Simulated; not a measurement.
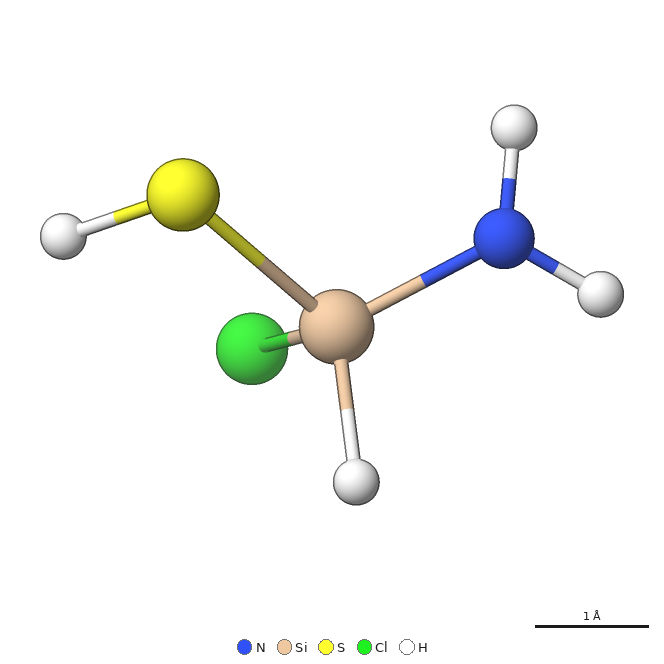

Starting geometry of the run.

Input file:

```yaml
crystal:
  periodic: [false, false, false]
  atoms:
    - {symbol: N, position_ang: [-0.390697, 1.346840, 0.136246]}
    - {symbol: Si, position_ang: [0.361134, -0.128210, -0.221276]}
    - {symbol: S, position_ang: [0.079436, -1.340654, 1.498915]}
    - {symbol: Cl, position_ang: [-0.382953, -1.161788, -1.852455]}
    - {symbol: H, position_ang: [-0.138632, 2.186312, -0.359607]}
    - {symbol: H, position_ang: [-1.333984, 1.380522, 0.487700]}
    - {symbol: H, position_ang: [1.769348, 0.156120, -0.562220]}
    - {symbol: H, position_ang: [0.128447, -2.496241, 0.816998]}
basis:
  gaussian: {orbitals: def2-SVP}
hamiltonian: {xc: {name: revPBE}}
md: {timestep: 0.5 fs, n_steps: 30, ensemble: nve, temperature: 300, initial_velocities: maxwell_boltzmann, seed: 614}
```

Command:

```sh
dft run in.yaml --threads 2 --pin off --events-out ev --progress --plain --max-ram 4352MiB
```

Result (its end):

```
mean field -32776.26241790 eV, -1204.5054273093 hartree, gradient 1.6e-5 eV, S^2 0.000000; 1 other end points of the search recorded, 0 dependent functions left out
the calculation of the forces begins
reference -32776.26245637 eV, -1204.5054287230 hartree; 29, 29 occupied and 59, 59 virtual orbitals, 1000 factors
md step    30: t =    15.00 fs  T =   245.0 K  F+E_penalty+E_count = -32776.26241790 eV  E_kin = 0.190019 eV  conserved = -32776.07239933 eV  (28 SCF iters)
Total energy: -32776.26245637 eV, -1204.5054287230 hartree
Atom 0 at    -0.419951     1.335006     0.103634 Å, force    -0.216139    -0.053366     0.478668 eV/Å
Atom 1 at     0.409347    -0.157193    -0.212800 Å, force    -0.962803     0.552479    -0.014520 eV/Å
Atom 2 at     0.073984    -1.339215     1.583578 Å, force     0.189189     0.408680    -0.332012 eV/Å
Atom 3 at    -0.405765    -1.134353    -1.922231 Å, force     0.193717    -0.142760     0.226636 eV/Å
Atom 4 at    -0.384125     2.133874    -0.540247 Å, force    -0.042352    -0.171113     0.144024 eV/Å
Atom 5 at    -1.280188     1.317175     0.684148 Å, force     0.470940     0.082105    -0.491684 eV/Å
Atom 6 at     1.804102     0.149220    -0.593355 Å, force     0.365919    -0.072721    -0.005495 eV/Å
Atom 7 at     0.324241    -2.412192     0.810503 Å, force     0.001529    -0.603302    -0.005617 eV/Å
Dipole moment:    -0.028671     0.256531     0.048408 e Å
```

Self-consistency was reached.

Timing: the run behind this (8 atoms in its input) took 38 s of wall time on 2 threads of Arm Neoverse V2. The host was shared, and the program was a development build.
